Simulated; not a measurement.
**Nudged elastic band, with input and output: SiSbH$_{5}$O**

The run: nudged elastic band of SiSbH$_{5}$O, SMILES [OH][SbH][SiH3]. Method and program: RKS PBE0-D4/def2-SVP.

It belongs to a series of runs on one base structure; here: band between the two ends. Figures and captions count atoms from 1; the log counts them from 0 in places.

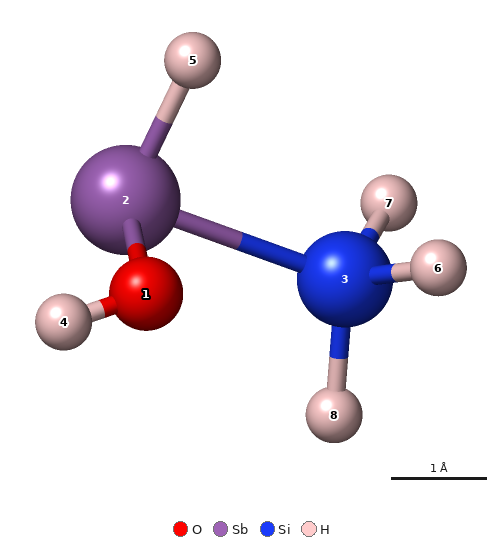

Figure 1. The structure as given in the input (ball-and-stick view, seen at a tilt; atoms are numbered from 1 in the order of the input). Sticks mark near contacts.

**Input**
```yaml
crystal:
  periodic: [false, false, false]
  atoms:
    - { symbol: O, position_ang: [-1.805251, 0.53262, -0.779935] }
    - { symbol: Sb, position_ang: [0.123842, 0.603781, -1.351187] }
    - { symbol: Si, position_ang: [0.806788, -0.740119, 0.745677] }
    - { symbol: H, position_ang: [-2.350988, 0.496111, -1.574191] }
    - { symbol: H, position_ang: [0.491868, 2.078545, -0.536672] }
    - { symbol: H, position_ang: [0.089502, -0.214228, 1.944016] }
    - { symbol: H, position_ang: [2.284808, -0.636868, 0.9573] }
    - { symbol: H, position_ang: [0.45173, -2.176942, 0.539192] }
basis:
  gaussian: { orbitals: def2-SVP }
hamiltonian:
  xc: pbe0
  dispersion: d4
neb:
  order_check: false
  images: 7
  f_tol: 0.03
  max_iterations: 57
  final_atoms:
    - { symbol: O, position_ang: [-1.53970307, 1.26225048, -0.45610024] }
    - { symbol: Sb, position_ang: [-0.33307368, -0.01079519, -1.44419249] }
    - { symbol: Si, position_ang: [0.69469825, -0.80942285, 0.78692885] }
    - { symbol: H, position_ang: [-2.37023334, 1.32376319, -0.94264635] }
    - { symbol: H, position_ang: [0.96574775, 1.1033276, -1.65284878] }
    - { symbol: H, position_ang: [-0.2689663, -1.72478054, 1.46976906] }
    - { symbol: H, position_ang: [0.98375703, 0.35996939, 1.66779311] }
    - { symbol: H, position_ang: [1.96007236, -1.56141209, 0.51549683] }
  initial_path:
    images:
      - { positions_ang: [[-1.805251, 0.53262, -0.779935], [0.123842, 0.603781, -1.351187], [0.806788, -0.740119, 0.745677], [-2.350988, 0.496111, -1.574191], [0.491868, 2.078545, -0.536672], [0.089502, -0.214228, 1.944016], [2.284808, -0.636868, 0.9573], [0.45173, -2.176942, 0.539192]] }
      - { positions_ang: [[-1.80138713, 0.56585485, -0.715239], [0.06014058, 0.47346343, -1.37174167], [0.7842558, -0.76475666, 0.74142183], [-2.29843913, 0.71177337, -1.4785062], [0.53615207, 1.96265911, -0.69369498], [-0.02354974, -0.37746841, 1.88936948], [2.17069057, -0.46053728, 1.03417291], [0.66443596, -2.16808841, 0.53841763]] }
      - { positions_ang: [[-1.79752326, 0.5990897, -0.65054299], [-0.00356084, 0.34314585, -1.39229634], [0.7617236, -0.78939431, 0.73716665], [-2.24589025, 0.92743574, -1.3828214], [0.58043615, 1.84677322, -0.85071796], [-0.13660148, -0.54070881, 1.83472297], [2.05657315, -0.28420657, 1.11104582], [0.87714193, -2.15923481, 0.53764326]] }
      - { positions_ang: [[-1.79365939, 0.63232454, -0.58584699], [-0.06726226, 0.21282828, -1.41285101], [0.73919141, -0.81403197, 0.73291148], [-2.19334138, 1.1430981, -1.28713661], [0.62472022, 1.73088733, -1.00774094], [-0.24965322, -0.70394922, 1.78007645], [1.94245572, -0.10787585, 1.18791873], [1.08984789, -2.15038122, 0.53686888]] }
      - { positions_ang: [[-1.78979553, 0.66555939, -0.52115098], [-0.13096368, 0.0825107, -1.43340568], [0.71665921, -0.83866963, 0.7286563], [-2.1407925, 1.35876047, -1.19145181], [0.6690043, 1.61500144, -1.16476392], [-0.36270495, -0.86718962, 1.72542993], [1.82833829, 0.06845487, 1.26479164], [1.30255386, -2.14152762, 0.53609451]] }
      - { positions_ang: [[-1.72727241, 0.81473216, -0.5048883], [-0.18149118, 0.05918423, -1.43610238], [0.71116897, -0.83135793, 0.74322444], [-2.19815271, 1.35001115, -1.12925044], [0.74319016, 1.48708298, -1.28678513], [-0.33927029, -1.08158735, 1.66151472], [1.61719298, 0.1413335, 1.36554201], [1.46693349, -1.99649874, 0.53094509]] }
      - { positions_ang: [[-1.6647493, 0.96390494, -0.48862561], [-0.23201868, 0.03585776, -1.43879908], [0.70567873, -0.82404624, 0.75779258], [-2.25551292, 1.34126183, -1.06704908], [0.81737602, 1.35916452, -1.40880635], [-0.31583563, -1.29598508, 1.5975995], [1.40604766, 0.21421213, 1.46629238], [1.63131311, -1.85146986, 0.52579567]] }
      - { positions_ang: [[-1.60222619, 1.11307771, -0.47236293], [-0.28254618, 0.01253129, -1.44149578], [0.70018849, -0.81673454, 0.77236071], [-2.31287313, 1.33251251, -1.00484772], [0.89156189, 1.23124606, -1.53082756], [-0.29240096, -1.51038281, 1.53368428], [1.19490234, 0.28709076, 1.56704274], [1.79569274, -1.70644097, 0.52064625]] }
      - { positions_ang: [[-1.53970307, 1.26225048, -0.45610024], [-0.33307368, -0.01079519, -1.44419249], [0.69469825, -0.80942285, 0.78692885], [-2.37023334, 1.32376319, -0.94264635], [0.96574775, 1.1033276, -1.65284878], [-0.2689663, -1.72478054, 1.46976906], [0.98375703, 0.35996939, 1.66779311], [1.96007236, -1.56141209, 0.51549683]] }
```

Hardware: 1 thread of Arm Neoverse V1, 24 GiB of memory available, shared host.

Command:
```bash
dft run input.yaml --threads 1 --pin off --max-ram 2048MiB --backend cpu --events-out ev --progress --plain --runs-dir out
```

**The program's output**
```
Engine: dft, aarch64-unknown-linux-gnu
Functional definition: PBE0
  parameter a = 0.25
  parameter kappa = 0.804
  parameter beta = 0.06672455060314922
  exchange = (1 - a)*pbe_x(kappa = kappa, mu = beta*pi^2/3) + a*exact_x
  correlation = pbe_c(beta = beta)
955 factors; integrals over basis functions are off by at most 3.0e-4 eV
mean field evaluation 1: about -16529.1751 eV, gradient 4.9e1 eV
mean field evaluation 2: about -16500.7678 eV, gradient 1.2e2 eV
mean field evaluation 4: about -16533.7030 eV, gradient 3.8e0 eV
mean field evaluation 8: about -16533.7538 eV, gradient 4.1e-2 eV
mean field -16533.75375726 eV, -607.6042435984 hartree, gradient 7.6e-5 eV, S^2 0.000000; 0 other end points of the search recorded, 0 dependent functions left out
the calculation of the forces begins
reference -16533.75378382 eV, -607.6042445746 hartree; 25, 25 occupied and 58, 58 virtual orbitals, 955 factors
955 factors; integrals over basis functions are off by at most 5.7e-4 eV
mean field evaluation 16: about -16500.8701 eV, gradient 1.2e2 eV
mean field -16533.75391223 eV, -607.6042492934 hartree, gradient 3.9e-5 eV, S^2 0.000000; 0 other end points of the search recorded, 0 dependent functions left out
[... from here on the field's lines of each further geometry are left out, up to the last ...]
NEB iter   1: max|band force component| = 2.846e0 eV/Å  barrier→ = 0.4127 eV  barrier← = 0.4127 eV  Δτ_max = 0.2000 Å  (210 SCF iters)
NEB iter   2: max|band force component| = 8.033e-1 eV/Å  barrier→ = 0.1398 eV  barrier← = 0.1399 eV  Δτ_max = 0.1823 Å  (192 SCF iters)
NEB iter   3: max|band force component| = 4.619e-1 eV/Å  barrier→ = 0.0822 eV  barrier← = 0.0822 eV  CI = image 4  Δτ_max = 0.0932 Å  (200 SCF iters)
NEB iter   4: max|band force component| = 1.565e-1 eV/Å  barrier→ = 0.0657 eV  barrier← = 0.0658 eV  CI = image 4  Δτ_max = 0.1808 Å  (203 SCF iters)
NEB iter   5: max|band force component| = 8.878e-2 eV/Å  barrier→ = 0.0554 eV  barrier← = 0.0554 eV  CI = image 4  Δτ_max = 0.0841 Å  (196 SCF iters)
NEB iter   6: max|band force component| = 1.600e-1 eV/Å  barrier→ = 0.0544 eV  barrier← = 0.0545 eV  CI = image 4  Δτ_max = 0.0304 Å  (190 SCF iters)
NEB iter   7: max|band force component| = 7.146e-2 eV/Å  barrier→ = 0.0534 eV  barrier← = 0.0534 eV  CI = image 4  Δτ_max = 0.0271 Å  (197 SCF iters)
the calculation of the forces begins
reference -16533.74685010 eV, -607.6039897651 hartree; 25, 25 occupied and 58, 58 virtual orbitals, 955 factors
955 factors; integrals over basis functions are off by at most 3.3e-4 eV
mean field -16533.70179183 eV, -607.6023339042 hartree, gradient 7.3e-6 eV, S^2 0.000000; 1 other end points of the search recorded, 0 dependent functions left out
the calculation of the forces begins
reference -16533.70181798 eV, -607.6023348653 hartree; 25, 25 occupied and 58, 58 virtual orbitals, 955 factors
NEB iter   8: max|band force component| = 1.841e-2 eV/Å  barrier→ = 0.0529 eV  barrier← = 0.0530 eV  CI = image 4  Δτ_max = 0.0000 Å  (374 SCF iters)
```

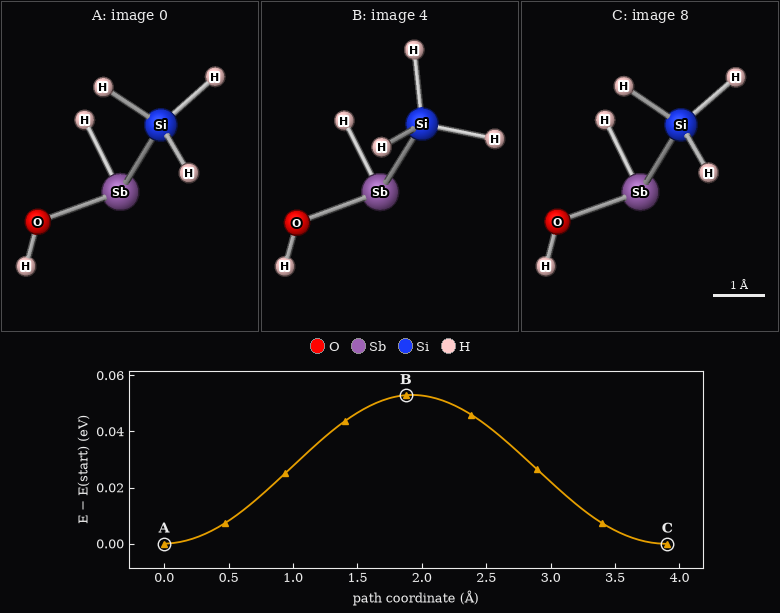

Figure 2. Images of the last band (counted from 0; ball-and-stick, seen at a tilt) above the energy along the path; the line is a cubic interpolation that uses the forces. The highest image is number 4, 0.053 eV above the start and 0.053 eV above the end (the climbing image); start and end have the same energy. The path is 3.91 Å long. The band converged in 8 iterations.

```
Total energy: -16533.84531073 eV, -607.6076081266 hartree
Atom 0 at    -1.750734     0.957154    -0.544029 Å, force     0.017581    -0.000925    -0.001259 eV/Å
Atom 1 at    -0.101516     0.242557    -1.448209 Å, force     0.006297    -0.000892    -0.009811 eV/Å
Atom 2 at     0.772478    -0.807683     0.761868 Å, force    -0.006844     0.000138     0.006823 eV/Å
Atom 3 at    -2.456287     0.974573    -1.201317 Å, force    -0.014340    -0.000061     0.000819 eV/Å
Atom 4 at     0.860987     1.649802    -1.196505 Å, force    -0.004956     0.002976     0.004303 eV/Å
Atom 5 at    -0.373186    -0.815628     1.719350 Å, force     0.002699    -0.000281     0.001579 eV/Å
Atom 6 at     1.920180    -0.044305     1.339293 Å, force     0.001415     0.000142    -0.002483 eV/Å
Atom 7 at     1.220378    -2.213570     0.513749 Å, force    -0.001852    -0.001096     0.000030 eV/Å
Dipole moment:     0.033964    -0.125034    -0.324273 e Å
this run last wrote the band of iteration 8 to [file]
```

**The last band as extended XYZ (Å, eV, eV/Å)**
```
8
Properties=species:S:1:pos:R:3:forces:R:3 image=0 energy=-16533.89820
O    -1.8053    0.5326   -0.7799   -0.0052   0.0006  -0.0001
Sb    0.1238    0.6038   -1.3512    0.0056   0.0108   0.0042
Si    0.8068   -0.7401    0.7457   -0.0012  -0.0016   0.0062
H    -2.3510    0.4961   -1.5742   -0.0058  -0.0025  -0.0043
H     0.4919    2.0785   -0.5367    0.0031  -0.0053  -0.0054
H     0.0895   -0.2142    1.9440    0.0013  -0.0037   0.0014
H     2.2848   -0.6369    0.9573    0.0019   0.0001  -0.0026
H     0.4517   -2.1769    0.5392    0.0003   0.0017   0.0008
8
Properties=species:S:1:pos:R:3:forces:R:3 image=1 energy=-16533.89098
O    -1.8175    0.6029   -0.7244   -0.0013  -0.0059  -0.0009
Sb    0.0808    0.5094   -1.3862    0.0051   0.0055   0.0018
Si    0.8000   -0.7655    0.7446    0.0007   0.0007   0.0012
H    -2.4013    0.6480   -1.4908    0.0009  -0.0078  -0.0078
H     0.6009    1.9878   -0.6656   -0.0062   0.0050   0.0090
H    -0.0633   -0.3374    1.8841    0.0090   0.0091   0.0033
H     2.2337   -0.4635    1.0483    0.0043  -0.0098  -0.0067
H     0.6590   -2.2387    0.5341   -0.0126   0.0031   0.0001
8
Properties=species:S:1:pos:R:3:forces:R:3 image=2 energy=-16533.87319
O    -1.8123    0.6990   -0.6585   -0.0023  -0.0104  -0.0007
Sb    0.0300    0.4184   -1.4175    0.0066   0.0064   0.0024
Si    0.7938   -0.7853    0.7456   -0.0001   0.0034  -0.0004
H    -2.4324    0.7700   -1.3938    0.0006  -0.0097  -0.0125
H     0.6995    1.8937   -0.8262   -0.0077   0.0087   0.0153
H    -0.1977   -0.4817    1.8190    0.0104   0.0157   0.0059
H     2.1525   -0.3083    1.1496    0.0105  -0.0127  -0.0103
H     0.8590   -2.2628    0.5261   -0.0180  -0.0016   0.0003
8
Properties=species:S:1:pos:R:3:forces:R:3 image=3 energy=-16533.85438
O    -1.7903    0.8237   -0.5962   -0.0017  -0.0082  -0.0025
Sb   -0.0315    0.3293   -1.4388    0.0068   0.0059  -0.0004
Si    0.7854   -0.7990    0.7520   -0.0008   0.0025   0.0020
H    -2.4514    0.8714   -1.2969   -0.0013  -0.0070  -0.0069
H     0.7873    1.7840   -1.0084   -0.0054   0.0077   0.0115
H    -0.3010   -0.6438    1.7640    0.0054   0.0127   0.0049
H     2.0471   -0.1696    1.2489    0.0097  -0.0079  -0.0086
H     1.0468   -2.2532    0.5196   -0.0126  -0.0056  -0.0001
8
Properties=species:S:1:pos:R:3:forces:R:3 image=4 energy=-16533.84528
O    -1.7507    0.9572   -0.5440    0.0176  -0.0009  -0.0013
Sb   -0.1015    0.2426   -1.4482    0.0063  -0.0009  -0.0098
Si    0.7725   -0.8077    0.7619   -0.0068   0.0001   0.0068
H    -2.4563    0.9746   -1.2013   -0.0143  -0.0001   0.0008
H     0.8610    1.6498   -1.1965   -0.0050   0.0030   0.0043
H    -0.3732   -0.8156    1.7193    0.0027  -0.0003   0.0016
H     1.9202   -0.0443    1.3393    0.0014   0.0001  -0.0025
H     1.2204   -2.2136    0.5137   -0.0019  -0.0011   0.0000
8
Properties=species:S:1:pos:R:3:forces:R:3 image=5 energy=-16533.85222
O    -1.6915    1.0806   -0.5220    0.0116   0.0050  -0.0077
Sb   -0.1530    0.1798   -1.4555   -0.0141  -0.0097  -0.0035
Si    0.7545   -0.8056    0.7695   -0.0026  -0.0001   0.0039
H    -2.4589    1.0166   -1.1030    0.0015   0.0068   0.0115
H     0.9117    1.5285   -1.3484    0.0046  -0.0024  -0.0046
H    -0.4284   -1.0428    1.6497    0.0003  -0.0115  -0.0041
H     1.7264    0.0987    1.4547   -0.0113   0.0055   0.0054
H     1.4316   -2.1129    0.4992    0.0101   0.0065  -0.0010
8
Properties=species:S:1:pos:R:3:forces:R:3 image=6 energy=-16533.87156
O    -1.6289    1.1724   -0.5067    0.0071   0.0064  -0.0067
Sb   -0.2059    0.1160   -1.4610   -0.0105  -0.0083   0.0016
Si    0.7328   -0.8022    0.7746   -0.0052   0.0034  -0.0001
H    -2.4458    1.0800   -1.0116    0.0066   0.0106   0.0150
H     0.9475    1.3938   -1.4774    0.0046  -0.0120  -0.0092
H    -0.4340   -1.2736    1.5791    0.0002  -0.0174  -0.0053
H     1.4948    0.2237    1.5470   -0.0177   0.0072   0.0065
H     1.6319   -1.9673    0.5002    0.0148   0.0102  -0.0017
8
Properties=species:S:1:pos:R:3:forces:R:3 image=7 energy=-16533.89085
O    -1.5713    1.2328   -0.4864    0.0067   0.0038  -0.0003
Sb   -0.2627    0.0527   -1.4607   -0.0065  -0.0039   0.0003
Si    0.7111   -0.8015    0.7782   -0.0030   0.0019  -0.0009
H    -2.4180    1.1733   -0.9445    0.0023   0.0081   0.0058
H     0.9680    1.2508   -1.5818    0.0021  -0.0101  -0.0055
H    -0.3845   -1.5025    1.5131    0.0017  -0.0122  -0.0026
H     1.2372    0.3170    1.6150   -0.0128   0.0041   0.0036
H     1.8125   -1.7797    0.5113    0.0096   0.0084  -0.0004
8
Properties=species:S:1:pos:R:3:forces:R:3 image=8 energy=-16533.89825
O    -1.5397    1.2623   -0.4561   -0.0026   0.0026  -0.0022
Sb   -0.3331   -0.0108   -1.4442    0.0004  -0.0045  -0.0026
Si    0.6947   -0.8094    0.7869    0.0028   0.0025   0.0002
H    -2.3702    1.3238   -0.9426   -0.0008   0.0006   0.0031
H     0.9657    1.1033   -1.6528    0.0005   0.0008  -0.0003
H    -0.2690   -1.7248    1.4698   -0.0015   0.0004  -0.0017
H     0.9838    0.3600    1.6678    0.0005  -0.0015   0.0024
H     1.9601   -1.5614    0.5155    0.0007  -0.0008   0.0012
```

**Key numbers**

```csv
quantity,value
outcome,converged
"highest image above the start",0.053 eV
"highest image above the end",0.053 eV
wall time,3.8 min
peak memory,0.18 GiB
```

Whether the highest image is a saddle point, and of what order, was not checked.
